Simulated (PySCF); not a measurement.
# Run report: Ba⁵³⁺, atomic calculation

Ba⁵³⁺, configuration 1s2 2s1, multiplicity 2. Computed at this level: unrestricted PBE0, even-tempered 17s8p5d5f4g, non-relativistic, point nucleus (PySCF).

**The program's output (extracts)**
```
damping factor = 0
level_shift factor = 0
DIIS = <class 'pyscf.scf.diis.CDIIS'>
diis_start_cycle = 1
diis_space = 10
diis_damp = 0
SCF conv_tol = 1e-09
SCF conv_tol_grad = None
number electrons alpha = 2  beta = 1
XC functionals = PBE0
    C. Adamo and V. Barone.,  J. Chem. Phys. 110, 6158 (1999)
    M. Ernzerhof and G. E. Scuseria.,  J. Chem. Phys. 110, 5029 (1999)
cycle= 1 E= -3470.71394602338  delta_E= -0.0012  |g|= 0.00512  |ddm|= 0.00546
cycle= 2 E= -3470.71394603354  delta_E= -1.02e-08  |g|= 2.52e-05  |ddm|= 1.47e-05
cycle= 3 E= -3470.71394603354  delta_E= -1.36e-12  |g|= 1.23e-07  |ddm|= 7.34e-08
converged SCF energy = -3470.71394603354  <S^2> = 0.75000003  2S+1 = 2
```

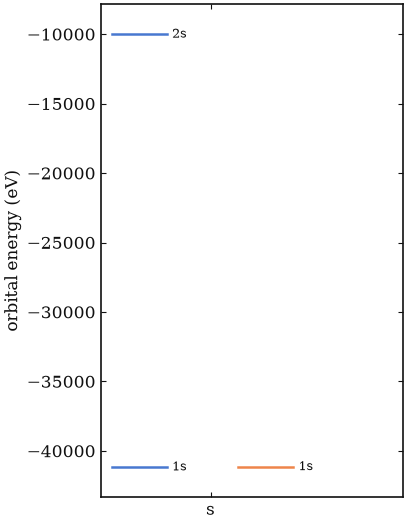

Orbital energies of the mean field, from the top down to −41.16 keV, by angular momentum, α spin at the left of each column and β at the right; ×n counts the orbitals under one label. The highest filled orbital is 2s α at −10.01 keV, the lowest empty one s β at −9894 eV.

**Input**
```python
from pyscf import gto, scf, dft, mp, cc
mol = gto.M(atom="Ba 0 0 0", charge=53, spin=1, symmetry="D2h",
            basis=gto.etbs([(0, 17, 29, 2.2), (1, 8, 44, 2.4), (2, 5, 130, 2.4), (3, 5, 200, 2.4), (4, 4, 290, 2.4)]))
mf = dft.UKS(mol, xc="PBE0")
mf.irrep_nelec = {'Ag': (2, 1)}
mf.kernel()
```

The script is an equivalent of what the driver set up; the driver started from orbitals of its own, so the log can be shorter than this script's would be, and it computed the properties (radii, ⟨L²⟩, response) afterwards. It held the occupations shell by shell, which the script's counts by irreducible representation don't always enforce.

**Key numbers**

```
      quantity                      value
       outcome                  converged
  total energy         −3470.7139 hartree
kinetic energy          3470.6597 hartree
          ⟨S²⟩                      0.750
SCF iterations                          3
      hardware  1 CPU thread, shared host
      CPU time      2 s (integrals apart)
```

**Notes**

Relativity is left out, which matters for an atom this heavy.
